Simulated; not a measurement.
A series of calculations on TiN3H8OF

**1. Relaxation**

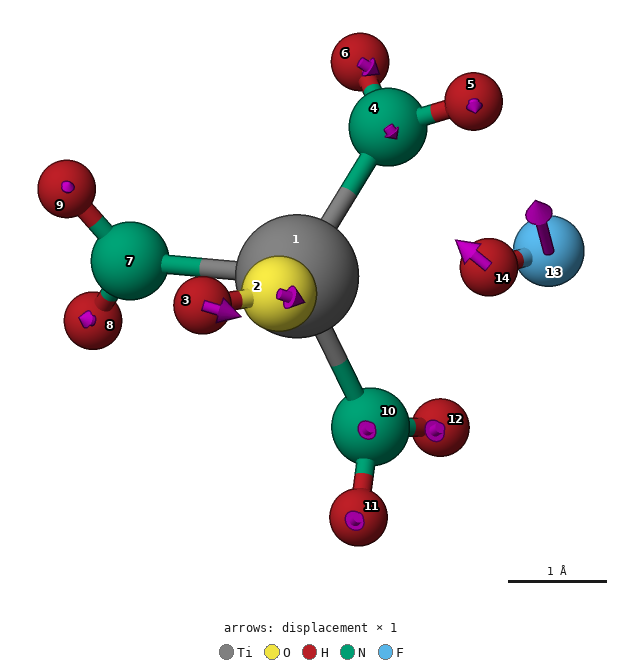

A relaxation of TiN$_{3}$H$_{8}$OF. The starting structure is drawn; purple arrows show the displacements, at their true length. The two geometries are superimposed by the best rigid fit.

The picture is a ball-and-stick view, seen at a tilt.

The run was meant to prepare an end point of a later path (reaction) calculation, from a guessed geometry; whether the relaxed structure still is that end point isn't judged here.

Method: RHF/def2-SVP. Set-up: no spin polarisation; force threshold 0.03 eV/Å; at most 50 steps.

Atoms of which element are displaced furthest, and by how much?

Answer. Fluorine: up to 0.88 Å, against 0.45 Å for hydrogen.

Describe the change and its energy.

Answer. The energy falls by 0.209 eV in 11 accepted moves (12 points after the start). The largest force component goes from 1 to 0.0087 eV/Å. The line search rejected the trial step at point 3 of the run, counted from 0. The largest move after the best rigid fit is that of F13, 0.88 Å. Largest moves by element: F 0.88 Å, H 0.45 Å, O 0.32 Å, N 0.23 Å, Ti 0.13 Å. Among the contacts that change: Ti1–F13 3.034 → 3.511 Å, Ti1–H14 2.982 → 2.884 Å, Ti1–O2 1.884 → 1.838 Å, F13–H14 0.911 → 0.918 Å. Bond angles that change, for instance: O2–Ti1–N4 114.3° → 108.0°, Ti1–O2–H3 129.2° → 133.5°, O2–Ti1–N7 108.3° → 111.8°. Cost: 29 s on 4 threads of Arm Neoverse V1 (shared host), peak memory 0.42 GiB.

Limits of the set-up: Hartree-Fock leaves out electron correlation.

**2. Relaxation**

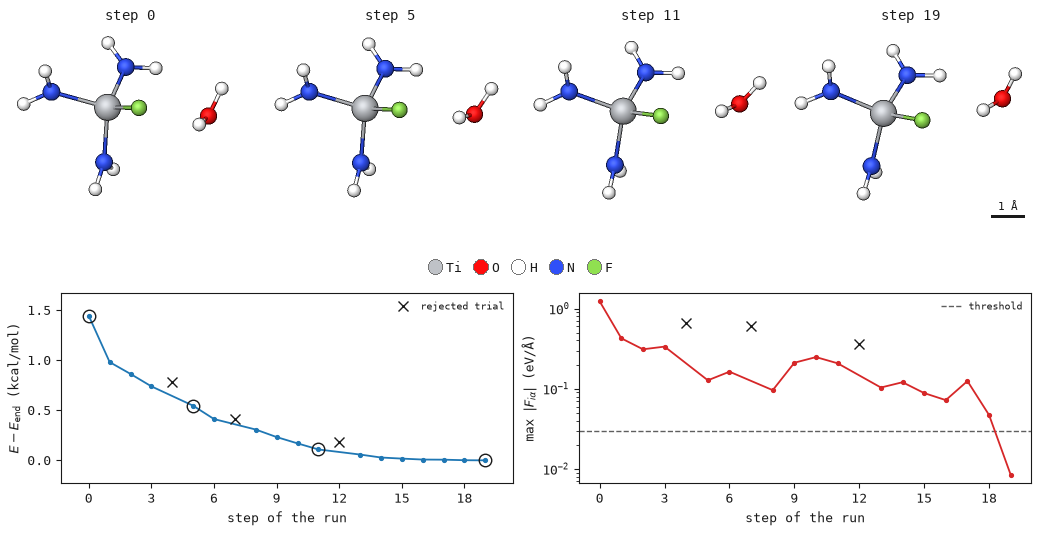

Frames of a relaxation of TiN₃H₈OF, marked on the history of the run. Style: ball-and-stick. Shown face on.

The run was meant to prepare an end point of a later path (reaction) calculation, from a guessed geometry; whether the relaxed structure still is that end point isn't judged here.

All numbers below come from RHF/def2-SVP. Set-up: no spin polarisation; force threshold 0.03 eV/Å; at most 50 steps.

> What happens along the run?

The energy falls by 1.44 kcal/mol in 16 accepted moves (19 points after the start). The largest force component goes from 1.2 to 0.0085 eV/Å. The line search rejected the trial steps at points 4, 7, 12 of the run, counted from 0. The largest move after the best rigid fit is that of an H atom, 0.73 Å. Largest moves by element: H 0.73 Å, O 0.70 Å, F 0.49 Å, N 0.42 Å, Ti 0.24 Å. Among the contacts that change: O–Ti 3.121 → 3.682 Å, H–Ti 2.935 → 3.133 Å, F–Ti 1.815 → 1.793 Å, H–O 0.971 → 0.950 Å. Among the angles between lasting bonds that change: N–Ti–F 115.3° → 107.6°, N–Ti–F 105.2° → 111.0°, N–Ti–N 107.2° → 110.2°. The run took 43 s on 4 threads of Arm Neoverse V1 (shared host), peak memory 0.42 GiB. From step 0 to 5: an H atom moves most (0.30 Å), energy −0.90 kcal/mol. From step 5 to 11: an H atom moves most (0.39 Å), energy −0.44 kcal/mol. From step 11 to 19: an H atom moves most (0.33 Å), energy −0.11 kcal/mol.

Limits of the set-up: Hartree-Fock leaves out electron correlation.

**3. Path**

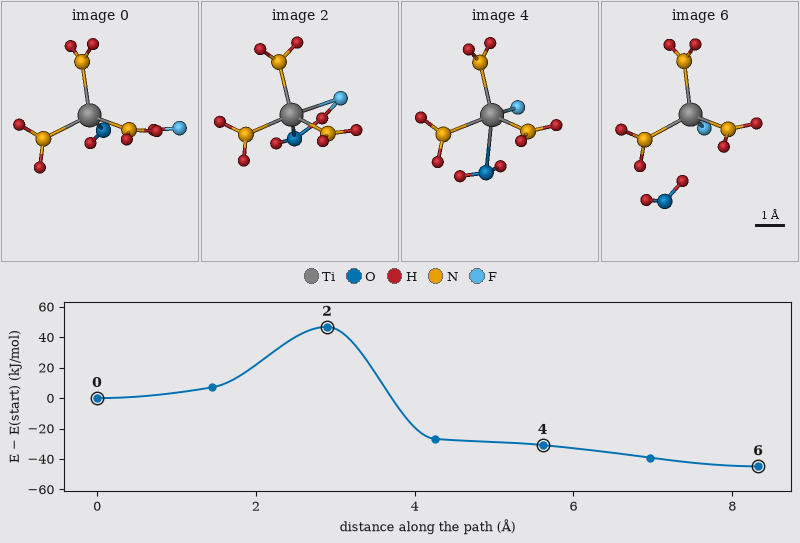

A nudged-elastic-band calculation for TiN$_{3}$H$_{8}$OF. Images are numbered from 0 (start) to 6 (end). The picture is a ball-and-stick view, seen at a tilt.

All numbers below come from RHF/def2-SVP. Set-up: 5 movable images; climbing image; force threshold 0.03 eV/Å; iteration limit 60; starting path through a guess of the saddle point.

Question: Describe the mechanism and the energy profile.

Answer: Breaking: F–H (0.92 → 2.03 Å), O–Ti (1.84 → 3.68 Å). Forming: H–O (1.74 → 0.95 Å), F–Ti (3.51 → 1.79 Å). The highest point, image 2, lies 46.8 kJ/mol above the start and 91.7 kJ/mol above the end; the end is at −44.8 kJ/mol relative to the start. The band converged in 21 iterations. The largest component of the band force went from 6.6 to 0.024 eV/Å. The climbing image converged on the top of the path. Its vibrational analysis gives one imaginary mode (1076i cm⁻¹), as a transition state must have.

Limits of the set-up: Hartree-Fock leaves out electron correlation.

The run took 3.5 min on 4 threads of Arm Neoverse V1, on a shared host, peak memory 0.46 GiB.
